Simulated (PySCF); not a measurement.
**C6H12O (SMILES C1CCCOCC1): density, localisation and related maps**

Input

```
{"job": {"kind": "nmr", "xc": "revPBE", "basis": "pcSseg-1", "pop": false}, "charge": 0, "multiplicity": 1}
C     -0.194655    -1.571536    -0.000447
C      1.072351    -0.867643    -0.498837
C      1.410912     0.395951     0.289273
C      0.726932     1.591897    -0.381851
O     -0.542029     1.265424    -0.894850
C     -1.443394     0.805814     0.079115
C     -1.403419    -0.706207     0.430237
H     -0.516552    -2.252145    -0.790802
H      0.078861    -2.191306     0.857116
H      0.949911    -0.595029    -1.548295
H      1.895318    -1.582872    -0.436496
H      2.487517     0.570226     0.306802
H      1.072181     0.291358     1.321059
H      0.647958     2.435799     0.322241
H      1.302490     1.916371    -1.252403
H     -2.435050     1.042400    -0.319094
H     -1.306457     1.394528     0.998162
H     -2.295090    -1.167592     0.004234
H     -1.507786    -0.775439     1.514835
```

Run with:

```sh
OMP_NUM_THREADS=1 python ens_run.py task.json out
```

Geometry: GFN2-xTB.

Theory: PySCF 2.14.0, revPBE/pcSseg-1, SCF density, gas phase, non-relativistic.

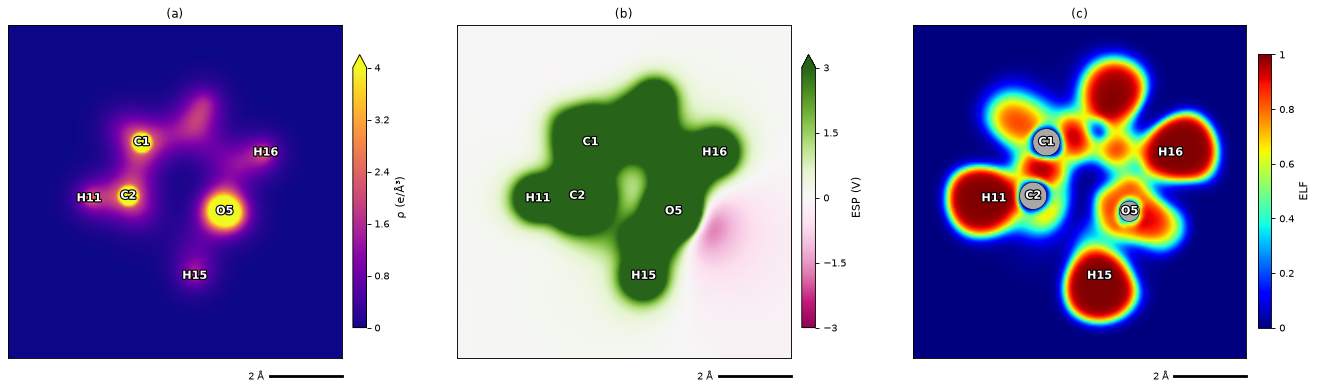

Figure 1. (a) electron density; (b) electrostatic potential; (c) ELF on the plane of atoms C1, C2 and H11. Grey discs cover the atomic cores in the ELF map.

Question: Interpret the plot.

Answer: The section cuts through C, O and H sites. C–C (1.53 Å): the density is about 1.6 e/Å³ at the midpoint; the ELF peaks at about 0.95 between the atoms (localised, covalent bonding). C–H (1.09 Å): ρ at the midpoint is about 2 e/Å³; the ELF climbs to about 1 towards the hydrogen, as it does in any bond to H (a covalent bond by its length). The ELF also peaks beside O5, away from the bonds: lone-pair regions. In this plane, outside the dense part of the molecule, the potential is most negative (−1.6 V) near O5.

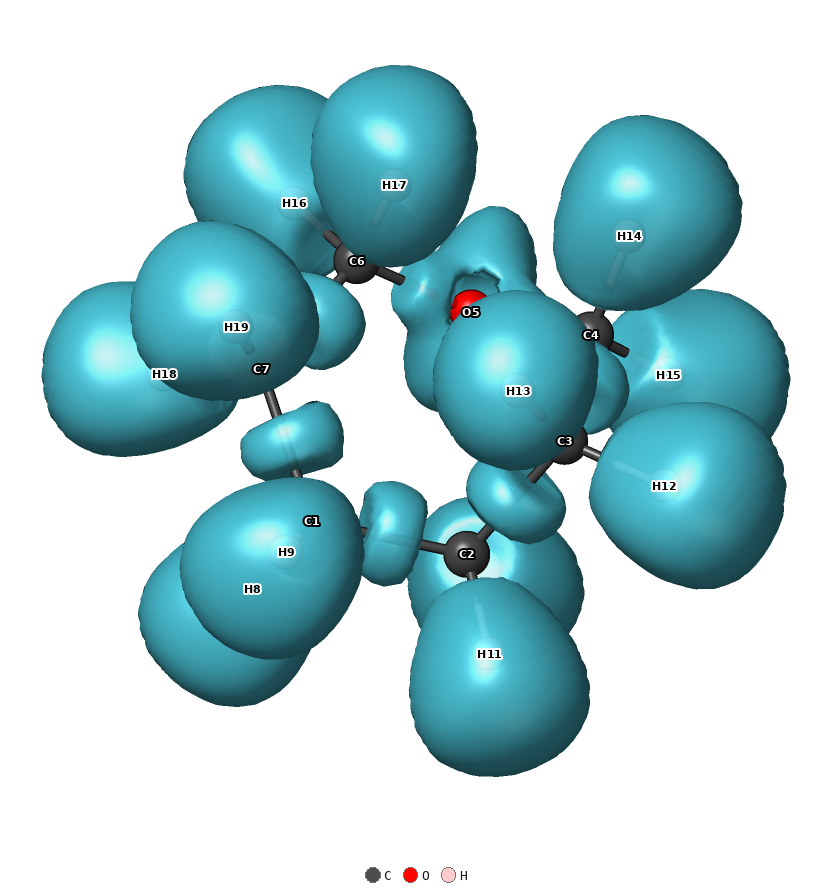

Figure 2. Isosurface of the ELF at 0.75 (cyan), seen at an oblique angle. Core shells and regions of very low density are left out.

Question: Describe the localisation domains.

Answer: At this value the surface marks out five regions between bonded C–C atoms (shared pairs), twelve regions around hydrogen nuclei and one region on O in which the atom's valence shell and bonds are merged. Profiles from the grid: C–O (1.40 Å): the ELF peaks at about 0.85 between the atoms, as expected for a shared but strongly polarised pair.

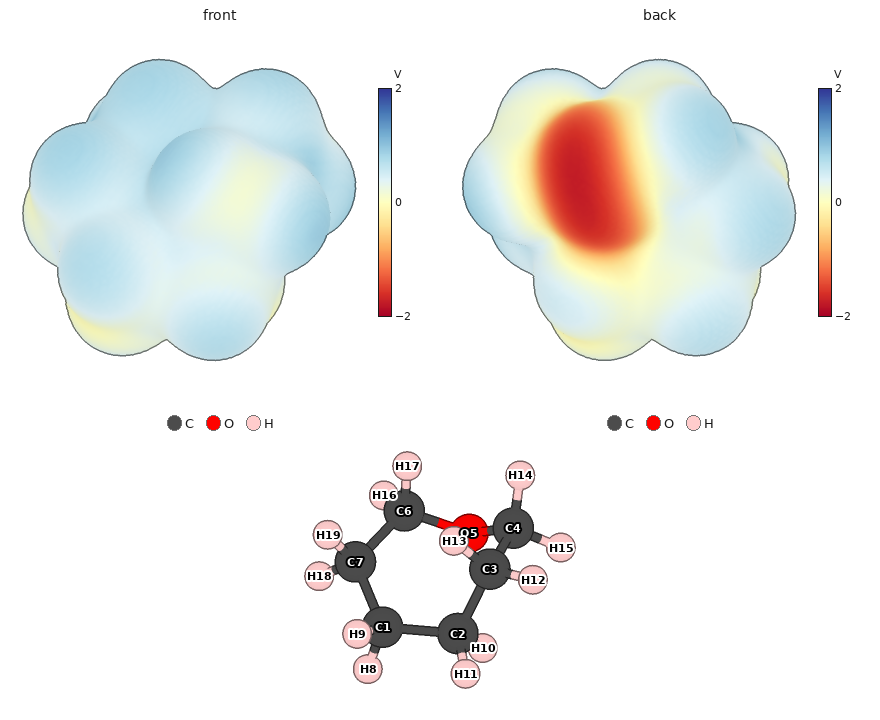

Figure 3. The molecular electrostatic potential painted on the density surface at 0.004 e/bohr³, seen from the front and from behind; red is negative and blue positive. The bare structure is drawn below in the same view.

Question: Describe the electrostatic potential map.

Answer: The most negative region (about −1.7 V) lies over O5, the most positive (about +0.9 V) over the C and H atoms. O5 is a likely acceptor of a hydrogen bond.

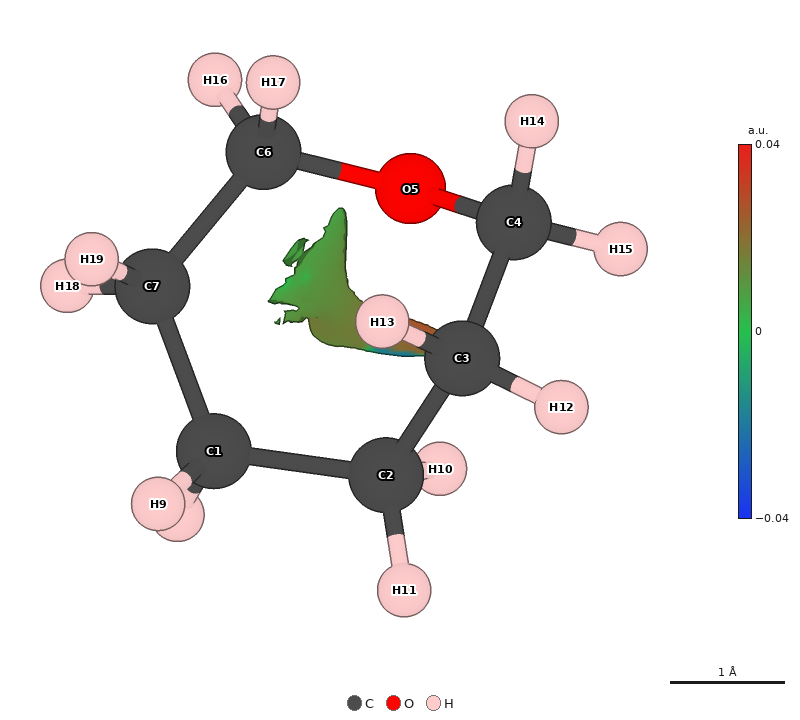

Figure 4. Non-covalent interaction (NCI) plot: the surface where the reduced density gradient is 0.5, for densities under 0.05 a.u., coloured by sign(λ₂)ρ; seen at a tilt.

Question: Which non-covalent interactions does the plot reveal?

Answer: Between C2 and H10 on one side and O5 and C4 on the other: a weak contact (green).

The revPBE/pcSseg-1 NMR shielding run behind this (19 atoms in its input) needed 43 s of wall time on one thread of Arm Neoverse V1, with a peak memory of 0.71 GiB. The host was shared, so the time is rough.
